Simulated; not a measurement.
Single-point calculation, with input and output: Mo₄Ir

The run: single-point calculation of Mo₄Ir (5 atoms in the cell). Method and program: DFT PBE, scalar-relativistic, plane waves, PAW, no spin polarisation.

The structure was made by a generator, so it may or may not be a known phase. Figures and captions count atoms from 1; the log counts them from 0 in places.

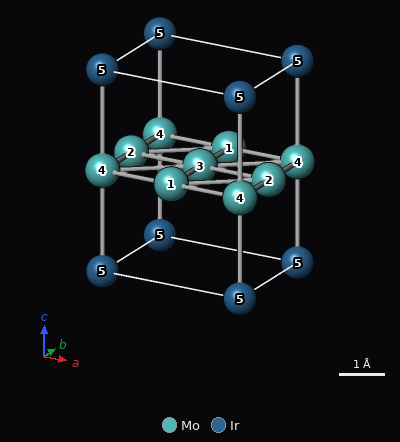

The structure (ball-and-stick view of the cell of the calculation, seen slightly off an axis; atoms are numbered from 1 in the order of the input). An atom can appear more than once, as a periodic image. Near neighbours in the periodic cell (some may lie outside the picture): Mo has 6 Mo at 2.27 Å; Mo has 2 Ir at 2.33 Å and 6 Mo at 2.27 Å; Ir has 2 Mo at 2.33 Å.

**Input**
```yaml
crystal:
  lattice:
    - [4.54535528, 0.0, 0.0]
    - [-2.27267764, 3.93639315, 0.0]
    - [0.0, 0.0, 4.65582871]
  atoms:
    - { symbol: Mo, position: [0.5, 0.0, 0.5] }
    - { symbol: Mo, position: [0.0, 0.5, 0.5] }
    - { symbol: Mo, position: [0.5, 0.5, 0.5] }
    - { symbol: Mo, position: [0.0, 0.0, 0.5] }
    - { symbol: Ir, position: [0.0, 0.0, 0.0] }
basis:
  ecutwfc: 420
kpoints:
  mp_grid: { grid: [6, 6, 4] }
hamiltonian:
  xc: pbe
scf:
  occupations: { method: gaussian, width: 0.1 }
  lower_state_search: "off"
output:
  forces: true
  stress: true
  eigenvalues: true
```

Command:
```bash
dft run input.yaml --threads 1 --pin off --max-ram 2560MiB --backend cpu --events-out ev --progress --plain --runs-dir out
```

**The program's output**
```
Engine: dft, x86_64-unknown-linux-gnu
Pseudopotentials: kind: paw
Pseudopotential: Mo, paw, valence charge 14, recommended cutoff 420 eV (normal), Mo.paw
Pseudopotential: Ir, paw, valence charge 17, recommended cutoff 420 eV (normal), Ir.paw
Functional definition: PBE
  parameter kappa = 0.804
  parameter beta = 0.06672455060314922
  exchange = pbe_x(kappa = kappa, mu = beta*pi^2/3)
  correlation = pbe_c(beta = beta)
Crystal: 5 atoms, lattice volume = 83.304 Å³
Basis set: ecut = 420 eV, 1629 PW (Γ), exchange–correlation on 64×64×64 points (8 copies of the dense FFT grid, shifted against one another)
Bands: 44, of which v1, the nominal top of the filled ones, is band 37 counted from 1 (36 counted from 0)
Symmetry: 24 space group operations
Space group: P6/mmm (ITA 191), of the structure as read, at distance tolerance 4.4e-5 Å
k-points: 21 of 144
Non-local potential: Mo, projectors of the file, l = 0: 3, l = 1: 2, l = 2: 2, l = 3: 1
Non-local potential: Ir, projectors of the file, l = 0: 3, l = 1: 2, l = 2: 2, l = 3: 1
PAW form: soft (Blöchl's): semilocal exchange-correlation on the pseudo side does not see the compensation charge
PAW one-centre angular grid: Mo, 590 points (default); XC on 64 Gauss nodes
PAW one-centre angular grid: Ir, 590 points (default); XC on 64 Gauss nodes
Initial density: superposition of atomic densities (neutral atoms: chi_scale 0, normalization atom), corrected by the library's trained network
Initial wavefunctions: pseudopotential atomic-orbital guess
Functional: x = pbe(κ = 0.804, μ = 0.2195149727645171), c = pbe(β = 0.06672455060314922)
SCF iter   1: F=—  HF=-31742.613321 eV  |F-HF|=—  |Δ(HF+E_count)|=         —  Δρ=1.99e-2  dr2=3.53e-1  ethr=1.77e-3  ⟨swp⟩=7.5  Hψ=3906  notcnv=0
preconditioner: auto → LDOS  [metal: Δε(μ)=0.012 eV  Ē_g=5.393 eV  σ=0.100 eV  W_gap=0.07  n_scr=20 (ndim 8)  ℏωp=23.4 eV  f_vac=0.038  D(μ)=6.49/eV (n_scr^D=70)  β→1.0]
SCF iter   2: F=—  HF=-31742.598537 eV  |F-HF|=—  |Δ(HF+E_count)|=   1.48e-2  Δρ=6.39e-3  dr2=3.87e-2  ethr=4.83e-4  ⟨swp⟩=2.0  Hψ=1447  notcnv=0  defer=18
SCF iter   3: F=—  HF=-31742.593612 eV  |F-HF|=—  |Δ(HF+E_count)|=   4.93e-3  Δρ=2.13e-3  dr2=4.67e-3  ethr=5.29e-5  ⟨swp⟩=2.0  Hψ=1582  notcnv=0  defer=18
SCF iter   4: F=—  HF=-31742.592825 eV  |F-HF|=—  |Δ(HF+E_count)|=   7.87e-4  Δρ=4.92e-4  dr2=3.08e-4  ethr=6.40e-6  ⟨swp⟩=2.0  Hψ=1205  notcnv=0  defer=18
SCF iter   5: F=—  HF=-31742.592801 eV  |F-HF|=—  |Δ(HF+E_count)|=   2.41e-5  Δρ=1.91e-4  dr2=2.39e-5  ethr=4.22e-7  ⟨swp⟩=2.1  Hψ=1247  notcnv=0  defer=18
SCF iter   6: F=—  HF=-31742.592833 eV  |F-HF|=—  |Δ(HF+E_count)|=   3.18e-5  Δρ=2.62e-5  dr2=7.07e-7  ethr=3.27e-8  ⟨swp⟩=2.0  Hψ=1241  notcnv=0  defer=14
SCF iter   7: F=-31742.592833 eV  HF=-31742.592833 eV  |F-HF|=5.92e-9  |Δ(HF+E_count)|=   2.25e-8  Δρ=4.54e-6  dr2=1.48e-8  ethr=1.37e-10  ⟨swp⟩=9.6  Hψ=4075  notcnv=0
SCF 1 converged in 7 iterations: F = -31742.592833 eV  dr2 = 1.48e-8
  greatest PAW one-centre occupation: 1.001 electrons in one spin orbital (limit 2), on the Ir atom at site 4 (counted from 0), in its partial waves of l = 1
```

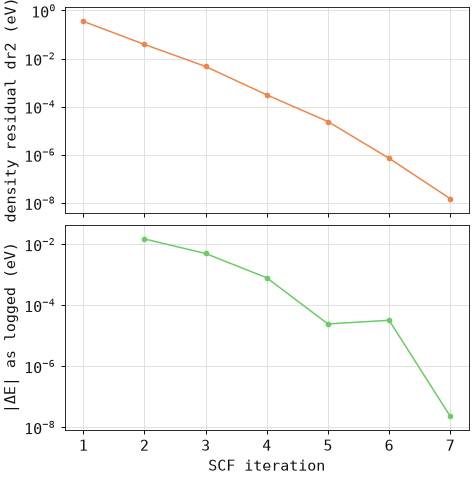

Convergence of the self-consistent field: density residual dr2 and size of the energy change against the SCF iteration. The residual falls at every step.

```
SCF converged after 7 iterations
Free energy (F): -31742.592833 eV
Harris-Foulkes:  -31742.592833 eV  (|F-HF|=5.92e-9)
Internal energy: -31742.559752 eV  (E = F + TS)
E sigma→0 (E₀):  -31742.576293 eV
Entropy (-TS):   -0.033080 eV (-6.616 meV/atom)
Fermi energy:    19.583283 eV
--- Per-component energies (eV) ---
  E_band       = -511.011273
  E_kinetic    = 2464.337897
  E_local      = -7002.452437  (includes V_loc(G=0)·N_el)
  E_nonlocal   = 675.755066
  E_hartree    = 2708.681190
  E_xc         = -1016.509109
  E_vxc        = -1235.914404  (∫ρ·V_xc dr)
  E_paw        = -22044.523853  (= ΣΔE_a)
  E_vpaw       = -830.100005  (= ΣTr[D̂ρ^β])
  E_aug_tail   = 0.000230  (compensation charges beyond the density's cutoff)
  E_ewald      = -7527.848736
  E_smearing   = -0.033080  (= −TS)
  E_closure    = 0.000000  (closes the sum)
  Σ components = -31742.592833   (vs F -31742.592833, Δ=0.00e0)
--- Forces (eV/Å), atoms counted from 1 ---
  atom   1  Mo     0.00000000    -0.00000000     0.00000000
  atom   2  Mo     0.00000000    -0.00000000     0.00000000
  atom   3  Mo     0.00000000     0.00000000     0.00000000
  atom   4  Mo    -0.00000000    -0.00000000     0.00000000
  atom   5  Ir    -0.00000000    -0.00000000     0.00000000
  max |Σ_I F_I| component: 4.94e-29 eV/Å
--- Stress (GPa, compression-positive) ---
      121.823080      -0.000000      -0.000000
       -0.000000     121.823080      -0.000000
       -0.000000      -0.000000      18.836184
  P = ⅓ Tr σ = 87.4941 GPa (874.941 kbar)
--- Band table (eV; the first three rows and the last of 21) ---
  k-point 0: bands = ["-72.1672", "-42.7998", "-41.3779", "-41.1927", "-41.1927", "-29.6367", "-28.9028", "-28.9028", "-19.2776", "-19.2776", "-19.1525", "-16.5138", "-15.5224", "-15.2262", "-15.2262", "-14.7638", "-14.7638", "-14.7331", "-13.3866", "-13.3866", "11.5615", "11.5615", "11.6249", "12.3600", "12.3600", "12.4162", "13.6172", "13.9237", "15.2476", "17.3623", "17.3623", "17.9326", "17.9326", "19.0211", "19.0211", "20.9324", "21.7558", "21.7558", "22.2450", "22.3736", "22.6167", "22.6167", "23.5459", "23.5459"]
  k-point 1: bands = ["-72.1671", "-42.8021", "-41.3827", "-41.1927", "-41.1927", "-29.5923", "-28.9023", "-28.9023", "-19.2795", "-19.2795", "-19.1525", "-16.5752", "-15.5782", "-15.2270", "-15.2270", "-14.7645", "-14.7645", "-14.7331", "-13.3869", "-13.3869", "11.5761", "11.5761", "11.6375", "12.7402", "12.7402", "13.4544", "13.7241", "13.8595", "15.7958", "17.5232", "17.5232", "17.8811", "17.8811", "17.9209", "17.9209", "18.8837", "21.4800", "21.4800", "22.1747", "22.1747", "22.2314", "22.2909", "24.4940", "24.4940"]
  k-point 2: bands = ["-72.1670", "-42.8043", "-41.3874", "-41.1926", "-41.1926", "-29.5475", "-28.9019", "-28.9019", "-19.2814", "-19.2814", "-19.1524", "-16.6426", "-15.6273", "-15.2277", "-15.2277", "-14.7652", "-14.7652", "-14.7331", "-13.3872", "-13.3872", "11.5906", "11.5906", "11.6479", "13.2545", "13.2545", "13.7912", "13.7974", "15.5228", "16.1196", "16.8114", "16.8114", "17.3770", "17.7463", "17.7463", "17.8650", "17.8650", "20.3899", "21.1941", "21.1941", "22.0086", "22.0086", "22.2179", "24.4832", "24.4832"]
  k-point 20: bands = ["-72.1670", "-42.0355", "-41.8153", "-41.8153", "-41.0368", "-29.5474", "-28.9024", "-28.9024", "-17.7014", "-17.7014", "-16.9222", "-16.9222", "-16.8995", "-16.2652", "-15.6837", "-15.6837", "-15.1609", "-14.7093", "-14.7093", "-14.5954", "14.8752", "15.2140", "15.2140", "15.3634", "15.3860", "15.3860", "15.7838", "15.7838", "16.0873", "16.0873", "17.1447", "17.5580", "17.5580", "17.5852", "18.3018", "18.4646", "18.4646", "18.8860", "18.8860", "20.8337", "20.8337", "21.1795", "21.3934", "21.7363"]
```

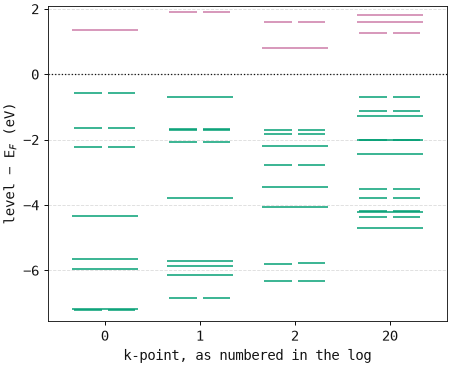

Kohn–Sham levels near the Fermi level (dotted) at the few k-points that the log prints; levels within 0.02 eV of each other stand side by side. The system is metallic on the full mesh.

**Key numbers**

```tsv
quantity	value
outcome	converged
space group (tolerance 0.01 Å)	P6/mmm (191)
electrons treated	73
free energy	−31742.5928 eV
Fermi energy	19.583 eV
gap on the k-point mesh	none (metallic)
pressure	87.49 GPa
largest force (length of the vector)	under 0.001 eV/Å
hardware	1 thread of Intel Xeon @ 2.60GHz (Ice Lake), 24 GiB of memory available, shared host
wall time	3.1 s
peak memory	0.44 GiB
```

Spin–orbit coupling is left out, which matters for Ir.
